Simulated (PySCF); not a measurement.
**C₄H₇FSi: core binding energies at several levels of theory**

Aim: compute the core binding energies of C₄H₇FSi (`C#CCC[SiH2]F`) at several levels, and see how far they spread and what each costs.

Programs: PySCF 2.14.0, with density-fitted response routines of our own. Each step states its level of theory. These are calculated values for one molecule in the gas phase, unless marked as measured. Atoms count from 0, in the outputs and in this text.

**1. The molecule as given**

13 atoms, charge 0, multiplicity 1; geometry from: GFN2-xTB. The atoms were then displaced at random by about 0.01 Å, so the start is not that level's minimum.

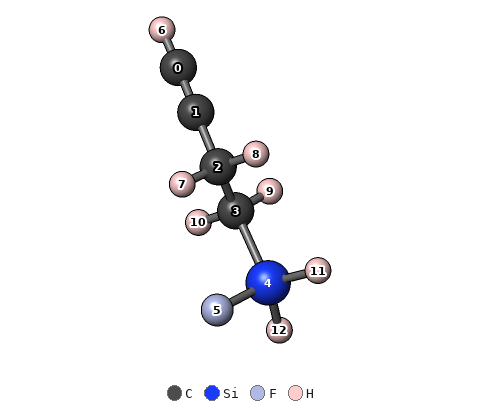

As it starts; carbon dark grey, silicon blue, fluorine light blue, hydrogen pink, atoms numbered.

**2. Relaxing the molecule at PBE0-D3(BJ)/def2-SVP**

The job: settings as JSON, then the geometry in Å.

```
{"job": {"xc": "PBE0", "basis": "def2-SVP", "d3": "d3bj", "grid": 1, "shake": 0.01, "kind": "geom"}, "charge": 0, "multiplicity": 1}
C      3.082290    -0.558830     0.652280
C      1.931360    -0.164810     0.811900
C      0.536880     0.251160     0.953430
C     -0.262600    -0.272970    -0.204190
Si    -2.129090     0.188470    -0.052260
F     -2.201800     1.810000     0.029790
H      4.064230    -0.849750     0.524380
H      0.527520     1.351280     0.986180
H      0.172760    -0.121310     1.933460
H     -0.190400    -1.362850    -0.239130
H      0.103500     0.111740    -1.127670
H     -2.698950    -0.243730     1.226890
H     -2.929880    -0.155300    -1.227370
```

Run with:

```bash
> OMP_NUM_THREADS=1 python probes_run.py task.json out
```

This one command runs all jobs of the session in turn.

What it wrote:

```text
step   0  E = -545.26474744  max force = 0.065102
step   1  E = -545.27143662  max force = 0.007999
step   2  E = -545.27194895  max force = 0.003464
step   3  E = -545.27215747  max force = 0.001887
step   4  E = -545.27220168  max force = 0.001216
step   5  E = -545.27222321  max force = 0.000428
step   6  E = -545.27222751  max force = 0.000313
optimisation converged
```

It took 39 s on 1 thread of Intel Xeon Platinum 8488C, shared host; peak memory 0.52 GiB.

Relaxation path:

| step | energy from step 0 (eV) | largest force component (eV/Å) |
| --- | --- | --- |
| 0 | 0.0000 | 3.3477 |
| 1 | -0.1820 | 0.4113 |
| 2 | -0.1960 | 0.1781 |
| 3 | -0.2016 | 0.0970 |
| 4 | -0.2028 | 0.0625 |
| 5 | -0.2034 | 0.0220 |
| 6 | -0.2035 | 0.0161 |

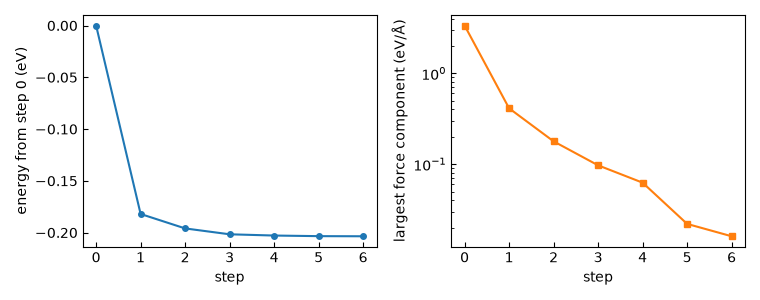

Energy and force, step by step.

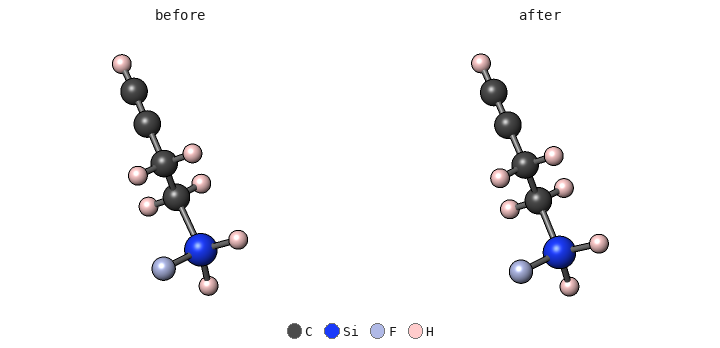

The geometry before (left) and after (right).

Close pairs (by a distance rule), those that changed most:

| bond | before (Å) | after (Å) | change (Å) |
| --- | --- | --- | --- |
| C3–Si4 | 1.929 | 1.869 | -0.060 |
| C0–H6 | 1.032 | 1.074 | +0.042 |
| C3–H10 | 1.065 | 1.103 | +0.038 |
| C2–C3 | 1.501 | 1.535 | +0.033 |
| Si4–H12 | 1.463 | 1.490 | +0.027 |
| Si4–H11 | 1.466 | 1.492 | +0.026 |
| C0–C1 | 1.227 | 1.211 | -0.016 |
| C3–H9 | 1.093 | 1.104 | +0.011 |

The end geometry stands in the next job.

| at the end point | value |
| --- | --- |
| point group (found at 0.08 Å tolerance) | C1 |
| rotational constants (GHz, main isotopes) | 9.192, 1.114, 1.049 |
| dipole moment (D) | 1.42 |

**3. Core-electron binding energies: SCAN, X2C**

The job: settings as JSON, then the geometry in Å.

```
{"job": {"kind": "xps"}, "charge": 0, "multiplicity": 1}
C      3.107957    -0.501549     0.725305
C      1.951397    -0.163346     0.846035
C      0.551659     0.226592     0.960897
C     -0.316446    -0.284369    -0.196954
Si    -2.106998     0.237438    -0.082959
F     -2.157167     1.867252    -0.051716
H      4.136776    -0.794056     0.625258
H      0.489513     1.327133     1.014110
H      0.156283    -0.142757     1.923475
H     -0.278431    -1.386826    -0.246402
H      0.088182     0.075135    -1.158463
H     -2.737715    -0.249450     1.178111
H     -2.879033    -0.228429    -1.268874
```

With the program's defaults for keys left out, this is: delta-SCF UKS SCAN, pcX-2 on the ionised atom, pcseg-1 elsewhere, spin-free X2C.

What it wrote:

```text
ground state, core basis on atom 0 (C), 154 functions
  cycle   1  E = -546.40606394  |g| = 6.61e-01
  cycle   2  E = -546.29342829  |g| = 1.04e+00
  cycle   3  E = -546.49669306  |g| = 1.59e-01
  cycle   4  E = -546.50130204  |g| = 4.52e-02
  cycle   5  E = -546.50152515  |g| = 3.29e-02
  cycle   6  E = -546.50178724  |g| = 9.00e-03
  cycle   7  E = -546.50180781  |g| = 2.31e-03
  cycle   8  E = -546.50180802  |g| = 5.27e-04
  cycle   9  E = -546.50180869  |g| = 9.36e-05
  E(ground) = -546.53656275 Eh
hole in C 1s of atom 0
  cycle   1  E = -535.26222277  |g| = 1.50e+00
  cycle   2  E = -531.35791632  |g| = 2.59e+00
  cycle   3  E = -535.45313632  |g| = 8.08e-01
  cycle   4  E = -535.57780225  |g| = 7.45e-01
  cycle   5  E = -535.80908579  |g| = 2.42e-01
  cycle   6  E = -535.83423998  |g| = 7.07e-02
  cycle   7  E = -535.83693912  |g| = 2.48e-02
  cycle   8  E = -535.83736413  |g| = 1.29e-02
  cycle   9  E = -535.83754245  |g| = 8.46e-03
  cycle  10  E = -535.83767434  |g| = 5.40e-03
  cycle  11  E = -535.83773253  |g| = 1.85e-03
  cycle  12  E = -535.83773770  |g| = 5.36e-04
  cycle  13  E = -535.83773826  |g| = 1.86e-04
  E(ion) = -535.87141009 Eh   <S^2> = 0.8334   hole on atom = 1.000   binding energy = 290.214 eV
ground state, core basis on atom 1 (C), 154 functions
  cycle   1  E = -546.50200098  |g| = 6.46e-02
  cycle   2  E = -546.50029305  |g| = 8.72e-02
  cycle   3  E = -546.50164907  |g| = 4.89e-02
  cycle   4  E = -546.50226696  |g| = 7.41e-03
  cycle   5  E = -546.50228296  |g| = 6.58e-04
  cycle   6  E = -546.50228185  |g| = 2.76e-04
  E(ground) = -546.53730599 Eh
hole in C 1s of atom 1
  cycle   1  E = -535.25137418  |g| = 1.51e+00
  cycle   2  E = -532.29724516  |g| = 2.42e+00
  cycle   3  E = -535.58445565  |g| = 5.90e-01
  cycle   4  E = -535.64802355  |g| = 6.20e-01
  cycle   5  E = -535.79551606  |g| = 2.11e-01
  cycle   6  E = -535.81479832  |g| = 8.39e-02
  cycle   7  E = -535.81832500  |g| = 2.77e-02
  cycle   8  E = -535.81888363  |g| = 1.35e-02
  cycle   9  E = -535.81926521  |g| = 8.77e-03
  cycle  10  E = -535.81950341  |g| = 5.23e-03
  cycle  11  E = -535.81957505  |g| = 2.32e-03
  cycle  12  E = -535.81958486  |g| = 7.92e-04
  cycle  13  E = -535.81958573  |g| = 5.01e-04
  cycle  14  E = -535.81958579  |g| = 1.42e-04
  E(ion) = -535.85324009 Eh   <S^2> = 0.8754   hole on atom = 1.000   binding energy = 290.728 eV
ground state, core basis on atom 2 (C), 154 functions
  cycle   1  E = -546.49831417  |g| = 5.94e-02
  cycle   2  E = -546.49781564  |g| = 4.85e-02
  cycle   3  E = -546.49756622  |g| = 5.68e-02
  cycle   4  E = -546.49841715  |g| = 9.46e-03
  cycle   5  E = -546.49844002  |g| = 4.85e-04
  cycle   6  E = -546.49844019  |g| = 1.28e-04
  E(ground) = -546.53238846 Eh
hole in C 1s of atom 2
  cycle   1  E = -535.21136204  |g| = 1.51e+00
  cycle   2  E = -534.29436517  |g| = 1.95e+00
  cycle   3  E = -535.54673534  |g| = 6.66e-01
  cycle   4  E = -535.62593247  |g| = 5.21e-01
  cycle   5  E = -535.77296696  |g| = 7.42e-02
  cycle   6  E = -535.77524243  |g| = 2.27e-02
  cycle   7  E = -535.77553324  |g| = 7.81e-03
  cycle   8  E = -535.77557620  |g| = 6.03e-03
  cycle   9  E = -535.77560098  |g| = 2.96e-03
  cycle  10  E = -535.77562359  |g| = 2.01e-03
  cycle  11  E = -535.77563845  |g| = 1.42e-03
  cycle  12  E = -535.77564766  |g| = 9.45e-04
  cycle  13  E = -535.77565346  |g| = 4.86e-04
  E(ion) = -535.80909271 Eh   <S^2> = 0.7746   hole on atom = 1.000   binding energy = 291.796 eV
ground state, core basis on atom 3 (C), 154 functions
  cycle   1  E = -546.49906468  |g| = 5.82e-02
  cycle   2  E = -546.49902581  |g| = 2.23e-02
  cycle   3  E = -546.49902508  |g| = 2.21e-02
  cycle   4  E = -546.49912549  |g| = 7.71e-03
  cycle   5  E = -546.49914265  |g| = 8.82e-04
  cycle   6  E = -546.49914266  |g| = 1.94e-04
  E(ground) = -546.53327119 Eh
hole in C 1s of atom 3
  cycle   1  E = -535.24110750  |g| = 1.51e+00
  cycle   2  E = -534.25738622  |g| = 1.99e+00
  cycle   3  E = -535.68962124  |g| = 5.06e-01
  cycle   4  E = -535.66069216  |g| = 5.30e-01
  cycle   5  E = -535.81070128  |g| = 1.15e-01
  cycle   6  E = -535.81668839  |g| = 4.46e-02
  cycle   7  E = -535.81737160  |g| = 1.52e-02
  cycle   8  E = -535.81745164  |g| = 5.69e-03
  cycle   9  E = -535.81746942  |g| = 1.60e-03
  cycle  10  E = -535.81747224  |g| = 9.83e-04
  cycle  11  E = -535.81747382  |g| = 4.74e-04
  E(ion) = -535.85097664 Eh   <S^2> = 0.7692   hole on atom = 1.000   binding energy = 290.680 eV
ground state, core basis on atom 4 (Si), 165 functions
  cycle   1  E = -546.59950687  |g| = 2.89e-01
  cycle   2  E = -546.59961877  |g| = 4.52e-02
  cycle   3  E = -546.59963343  |g| = 3.37e-02
  cycle   4  E = -546.59977971  |g| = 1.43e-02
  cycle   5  E = -546.59983129  |g| = 3.72e-03
  cycle   6  E = -546.59983584  |g| = 5.77e-04
  cycle   7  E = -546.59983516  |g| = 1.47e-04
  E(ground) = -546.59268643 Eh
hole in Si 1s of atom 4
  cycle   1  E = -477.63576909  |g| = 4.35e+00
  cycle   2  E = -473.55531165  |g| = 3.12e+00
  cycle   3  E = -442.03716261  |g| = 6.21e+00
  cycle   4  E = -473.03815126  |g| = 2.66e+00
  cycle   5  E = -478.54036602  |g| = 5.50e-01
  cycle   6  E = -478.58689297  |g| = 4.97e-01
  cycle   7  E = -478.67540675  |g| = 1.26e-01
  cycle   8  E = -478.67762956  |g| = 1.06e-01
  cycle   9  E = -478.68331242  |g| = 2.85e-02
  cycle  10  E = -478.68374285  |g| = 5.59e-03
  cycle  11  E = -478.68375823  |g| = 9.85e-04
  cycle  12  E = -478.68375796  |g| = 5.75e-04
  cycle  13  E = -478.68375826  |g| = 1.60e-04
  E(ion) = -478.68565226 Eh   <S^2> = 0.7522   hole on atom = 1.000   binding energy = 1847.845 eV
hole in Si 2p of atom 4
  cycle   1  E = -542.29629034  |g| = 1.23e+00
  cycle   2  E = -539.81632895  |g| = 2.00e+00
  cycle   3  E = -542.27250117  |g| = 7.15e-01
  cycle   4  E = -542.59368586  |g| = 1.71e-01
  cycle   5  E = -542.56865803  |g| = 2.81e-01
  cycle   6  E = -542.60811500  |g| = 6.98e-02
  cycle   7  E = -542.61049739  |g| = 2.28e-02
  cycle   8  E = -542.61067931  |g| = 7.54e-03
  cycle   9  E = -542.61069878  |g| = 3.09e-03
  cycle  10  E = -542.61070318  |g| = 7.72e-04
  cycle  11  E = -542.61070403  |g| = 1.69e-04
  E(ion) = -542.61627071 Eh   <S^2> = 0.7514   hole on atom = 1.003   binding energy = 108.204 eV
  2p3/2 = 107.934 eV   2p1/2 = 108.562 eV
ground state, core basis on atom 5 (F), 154 functions
  cycle   1  E = -546.54218119  |g| = 1.22e-01
  cycle   2  E = -546.54171437  |g| = 7.85e-02
  cycle   3  E = -546.54196700  |g| = 6.77e-02
  cycle   4  E = -546.54255602  |g| = 8.67e-03
  cycle   5  E = -546.54257141  |g| = 4.89e-03
  cycle   6  E = -546.54257735  |g| = 3.31e-04
  E(ground) = -546.58041116 Eh
hole in F 1s of atom 5
  cycle   1  E = -520.20247683  |g| = 2.58e+00
  cycle   2  E = -518.78572206  |g| = 2.37e+00
  cycle   3  E = -516.59570843  |g| = 2.26e+00
  cycle   4  E = -521.05386964  |g| = 3.18e-01
  cycle   5  E = -521.08230845  |g| = 1.48e-01
  cycle   6  E = -521.09384138  |g| = 5.34e-02
  cycle   7  E = -521.09530689  |g| = 2.20e-02
  cycle   8  E = -521.09536027  |g| = 2.01e-02
  cycle   9  E = -521.09557343  |g| = 3.51e-03
  cycle  10  E = -521.09558008  |g| = 7.21e-04
  cycle  11  E = -521.09558159  |g| = 3.01e-04
  E(ion) = -521.14005233 Eh   <S^2> = 0.7566   hole on atom = 1.000   binding energy = 692.267 eV
```

Wall time 55 s (1 thread of Intel Xeon Platinum 8488C, shared host); peak memory 0.6 GiB.

Binding energies by hole, beside the orbital energy of the ground state; the difference holds orbital relaxation and, for a density functional, its self-interaction error:

| hole | stands for | environment | ΔSCF (eV; 2p as the shell's mean) | −ε (eV) | ⟨S²⟩ |
| --- | --- | --- | --- | --- | --- |
| C1s on C0 | C0 | terminal alkyne carbon | 290.21 | 273.5 | 0.833 |
| C1s on C1 | C1 | alkyne carbon | 290.73 (doubtful) | 273.8 | 0.875 |
| C1s on C2 | C2 | propargylic sp3 CH2 | 291.80 | 274.8 | 0.775 |
| C1s on C3 | C3 | sp3 CH2 bonded to Si | 290.68 | 274.0 | 0.769 |
| Si1s on Si4 | Si4 | silicon bonded to C, F, 2 H | 1847.84 | 1794.4 | 0.752 |
| Si2p on Si4 | Si4 | silicon bonded to C, F, 2 H | 108.14 | 97.1 | 0.751 |
| F1s on F5 | F5 | fluorine bonded to Si | 692.27 | 666.3 | 0.757 |

Doubtful: the ion did not converge, its hole moved, or its ⟨S²⟩ is well above 0.75. Rows just under that mark are hardly safer.

With the spin-orbit splitting: Si4 2p3/2 107.93, 2p1/2 108.56 eV. The table gives each 2p level as the mean over the whole 2p shell (two parts 2p3/2, one part 2p1/2), which differs a little from the single hole in the log.

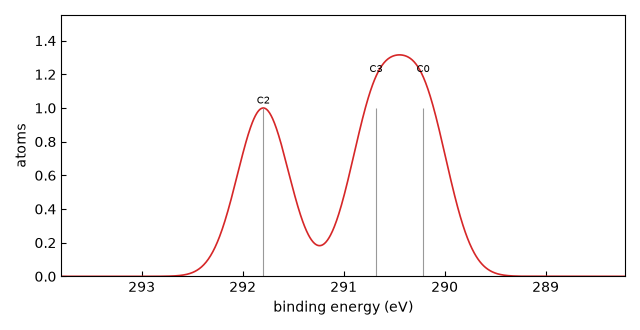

The C1s photoelectron lines, weighted by the number of atoms. Only 3 of the 4 C atoms are covered by sound results. Lines are broadened to a width of 0.60 eV (Gaussian).

**4. Core-electron binding energies: B3LYP, X2C**

The job, as its differences from that of step 3:

```diff
@@ -1,2 +1,2 @@
-{"job": {"kind": "xps"}, "charge": 0, "multiplicity": 1}
+{"job": {"kind": "xps", "xc": "B3LYP"}, "charge": 0, "multiplicity": 1}
 C      3.107957    -0.501549     0.725305
```

With the program's defaults for keys left out, this is: delta-SCF UKS B3LYP, pcX-2 on the ionised atom, pcseg-1 elsewhere, spin-free X2C.

What it wrote:

```text
ground state, core basis on atom 0 (C), 154 functions
  cycle   1  E = -546.56464510  |g| = 6.15e-01
  cycle   2  E = -546.49334309  |g| = 9.05e-01
  cycle   3  E = -546.64119016  |g| = 1.10e-01
  cycle   4  E = -546.64336745  |g| = 3.84e-02
  cycle   5  E = -546.64361008  |g| = 2.34e-02
  cycle   6  E = -546.64373936  |g| = 4.67e-03
  cycle   7  E = -546.64374288  |g| = 1.28e-03
  cycle   8  E = -546.64374431  |g| = 1.41e-04
  E(ground) = -546.64325652 Eh
hole in C 1s of atom 0
  cycle   1  E = -535.40605086  |g| = 1.51e+00
  cycle   2  E = -534.46132974  |g| = 1.93e+00
  cycle   3  E = -535.84577808  |g| = 5.10e-01
  cycle   4  E = -535.92561188  |g| = 2.99e-01
  cycle   5  E = -535.96868897  |g| = 6.23e-02
  cycle   6  E = -535.97073815  |g| = 2.33e-02
  cycle   7  E = -535.97102568  |g| = 5.16e-03
  cycle   8  E = -535.97107784  |g| = 2.94e-03
  cycle   9  E = -535.97110343  |g| = 1.69e-03
  cycle  10  E = -535.97110965  |g| = 9.74e-04
  cycle  11  E = -535.97110977  |g| = 2.68e-04
  E(ion) = -535.97060817 Eh   <S^2> = 0.7790   hole on atom = 1.000   binding energy = 290.418 eV
ground state, core basis on atom 1 (C), 154 functions
  cycle   1  E = -546.64406767  |g| = 4.59e-02
  cycle   2  E = -546.64364971  |g| = 4.63e-02
  cycle   3  E = -546.64392040  |g| = 3.22e-02
  cycle   4  E = -546.64417663  |g| = 4.17e-03
  cycle   5  E = -546.64418217  |g| = 2.62e-04
  E(ground) = -546.64370465 Eh
hole in C 1s of atom 1
  cycle   1  E = -535.39635965  |g| = 1.52e+00
  cycle   2  E = -534.46181556  |g| = 1.98e+00
  cycle   3  E = -535.72219770  |g| = 7.20e-01
  cycle   4  E = -535.90701515  |g| = 2.89e-01
  cycle   5  E = -535.95076656  |g| = 5.96e-02
  cycle   6  E = -535.95270663  |g| = 1.79e-02
  cycle   7  E = -535.95293185  |g| = 6.30e-03
  cycle   8  E = -535.95300296  |g| = 4.07e-03
  cycle   9  E = -535.95304746  |g| = 2.82e-03
  cycle  10  E = -535.95306603  |g| = 1.03e-03
  cycle  11  E = -535.95306652  |g| = 3.26e-04
  E(ion) = -535.95254765 Eh   <S^2> = 0.7875   hole on atom = 1.000   binding energy = 290.921 eV
ground state, core basis on atom 2 (C), 154 functions
  cycle   1  E = -546.63982553  |g| = 4.28e-02
  cycle   2  E = -546.63980628  |g| = 1.77e-02
  cycle   3  E = -546.63983735  |g| = 1.36e-02
  cycle   4  E = -546.63987644  |g| = 3.19e-03
  cycle   5  E = -546.63988060  |g| = 4.00e-04
  E(ground) = -546.63934486 Eh
hole in C 1s of atom 2
  cycle   1  E = -535.35867482  |g| = 1.52e+00
  cycle   2  E = -534.68591889  |g| = 1.82e+00
  cycle   3  E = -535.78592773  |g| = 5.14e-01
  cycle   4  E = -535.82182081  |g| = 4.26e-01
  cycle   5  E = -535.91405996  |g| = 4.52e-02
  cycle   6  E = -535.91497265  |g| = 1.23e-02
  cycle   7  E = -535.91506171  |g| = 2.03e-03
  cycle   8  E = -535.91506437  |g| = 1.45e-03
  cycle   9  E = -535.91506608  |g| = 7.58e-04
  cycle  10  E = -535.91506685  |g| = 2.31e-04
  E(ion) = -535.91447830 Eh   <S^2> = 0.7598   hole on atom = 1.000   binding energy = 291.838 eV
ground state, core basis on atom 3 (C), 154 functions
  cycle   1  E = -546.64075024  |g| = 4.27e-02
  cycle   2  E = -546.64071464  |g| = 1.97e-02
  cycle   3  E = -546.64073727  |g| = 1.73e-02
  cycle   4  E = -546.64079951  |g| = 4.70e-03
  cycle   5  E = -546.64080526  |g| = 7.28e-04
  cycle   6  E = -546.64080524  |g| = 1.36e-04
  E(ground) = -546.64019243 Eh
hole in C 1s of atom 3
  cycle   1  E = -535.38854411  |g| = 1.52e+00
  cycle   2  E = -534.68514806  |g| = 1.85e+00
  cycle   3  E = -535.89245827  |g| = 3.70e-01
  cycle   4  E = -535.89070248  |g| = 3.58e-01
  cycle   5  E = -535.95488858  |g| = 6.50e-02
  cycle   6  E = -535.95677786  |g| = 2.29e-02
  cycle   7  E = -535.95696846  |g| = 5.55e-03
  cycle   8  E = -535.95698226  |g| = 1.70e-03
  cycle   9  E = -535.95698484  |g| = 5.99e-04
  cycle  10  E = -535.95698506  |g| = 3.09e-04
  E(ion) = -535.95632152 Eh   <S^2> = 0.7602   hole on atom = 1.000   binding energy = 290.723 eV
ground state, core basis on atom 4 (Si), 165 functions
  cycle   1  E = -546.71378959  |g| = 1.68e-01
  cycle   2  E = -546.71395175  |g| = 4.34e-02
  cycle   3  E = -546.71405462  |g| = 2.38e-02
  cycle   4  E = -546.71413656  |g| = 8.19e-03
  cycle   5  E = -546.71415417  |g| = 2.54e-03
  cycle   6  E = -546.71415566  |g| = 3.36e-04
  E(ground) = -546.71437628 Eh
hole in Si 1s of atom 4
  cycle   1  E = -477.79021642  |g| = 4.39e+00
  cycle   2  E = -476.04981902  |g| = 2.56e+00
  cycle   3  E = -468.76491587  |g| = 3.15e+00
  cycle   4  E = -478.64028421  |g| = 7.01e-01
  cycle   5  E = -478.74028089  |g| = 5.84e-01
  cycle   6  E = -478.84919539  |g| = 1.01e-01
  cycle   7  E = -478.85315131  |g| = 6.55e-02
  cycle   8  E = -478.85478860  |g| = 3.31e-02
  cycle   9  E = -478.85531274  |g| = 6.89e-03
  cycle  10  E = -478.85533412  |g| = 2.29e-03
  cycle  11  E = -478.85533646  |g| = 3.33e-04
  E(ion) = -478.85554591 Eh   <S^2> = 0.7517   hole on atom = 1.000   binding energy = 1846.533 eV
hole in Si 2p of atom 4
  cycle   1  E = -542.42061432  |g| = 1.22e+00
  cycle   2  E = -540.71295262  |g| = 1.61e+00
  cycle   3  E = -542.43965191  |g| = 6.64e-01
  cycle   4  E = -542.71401852  |g| = 1.76e-01
  cycle   5  E = -542.72105799  |g| = 1.76e-01
  cycle   6  E = -542.73592341  |g| = 5.70e-02
  cycle   7  E = -542.73743871  |g| = 1.76e-02
  cycle   8  E = -542.73755742  |g| = 5.81e-03
  cycle   9  E = -542.73756975  |g| = 1.79e-03
  cycle  10  E = -542.73757062  |g| = 4.27e-04
  E(ion) = -542.73779582 Eh   <S^2> = 0.7516   hole on atom = 1.002   binding energy = 108.208 eV
  2p3/2 = 107.940 eV   2p1/2 = 108.563 eV
ground state, core basis on atom 5 (F), 154 functions
  cycle   1  E = -546.69099587  |g| = 8.39e-02
  cycle   2  E = -546.69088456  |g| = 4.61e-02
  cycle   3  E = -546.69098867  |g| = 3.89e-02
  cycle   4  E = -546.69119678  |g| = 4.36e-03
  cycle   5  E = -546.69119873  |g| = 2.05e-03
  cycle   6  E = -546.69119980  |g| = 1.63e-04
  E(ground) = -546.69156545 Eh
hole in F 1s of atom 5
  cycle   1  E = -520.36132499  |g| = 2.60e+00
  cycle   2  E = -520.36236557  |g| = 2.10e+00
  cycle   3  E = -521.23484989  |g| = 2.76e-01
  cycle   4  E = -521.24511199  |g| = 1.72e-01
  cycle   5  E = -521.25879678  |g| = 7.55e-02
  cycle   6  E = -521.26163039  |g| = 1.41e-02
  cycle   7  E = -521.26173256  |g| = 2.99e-03
  cycle   8  E = -521.26173620  |g| = 8.81e-04
  cycle   9  E = -521.26173679  |g| = 2.29e-04
  E(ion) = -521.26271948 Eh   <S^2> = 0.7544   hole on atom = 1.000   binding energy = 691.954 eV
```

Run time: 64 s. Hardware: 1 thread of Intel Xeon Platinum 8488C, shared host; peak memory 0.71 GiB.

Binding energies by hole, beside the orbital energy of the ground state; the difference holds orbital relaxation and, for a density functional, its self-interaction error:

| hole | stands for | environment | ΔSCF (eV; 2p as the shell's mean) | −ε (eV) | ⟨S²⟩ |
| --- | --- | --- | --- | --- | --- |
| C1s on C0 | C0 | terminal alkyne carbon | 290.42 | 276.9 | 0.779 |
| C1s on C1 | C1 | alkyne carbon | 290.92 | 277.1 | 0.788 |
| C1s on C2 | C2 | propargylic sp3 CH2 | 291.84 | 278.1 | 0.760 |
| C1s on C3 | C3 | sp3 CH2 bonded to Si | 290.72 | 277.3 | 0.760 |
| Si1s on Si4 | Si4 | silicon bonded to C, F, 2 H | 1846.53 | 1803.9 | 0.752 |
| Si2p on Si4 | Si4 | silicon bonded to C, F, 2 H | 108.15 | 99.7 | 0.752 |
| F1s on F5 | F5 | fluorine bonded to Si | 691.95 | 671.8 | 0.754 |

With the spin-orbit splitting: Si4 2p3/2 107.94, 2p1/2 108.56 eV. The table gives each 2p level as the mean over the whole 2p shell (two parts 2p3/2, one part 2p1/2), which differs a little from the single hole in the log.

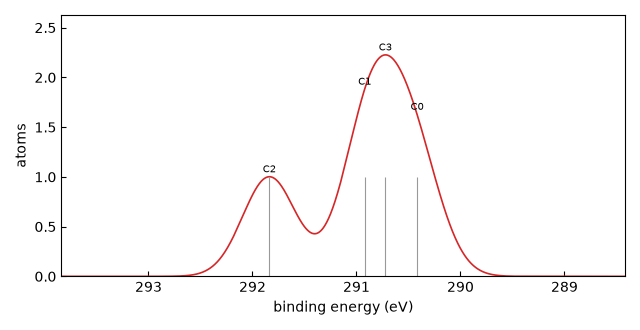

The C1s photoelectron lines, weighted by the number of atoms. Lines are broadened to a width of 0.60 eV (Gaussian).

(Part 1 of 4 ends here.)
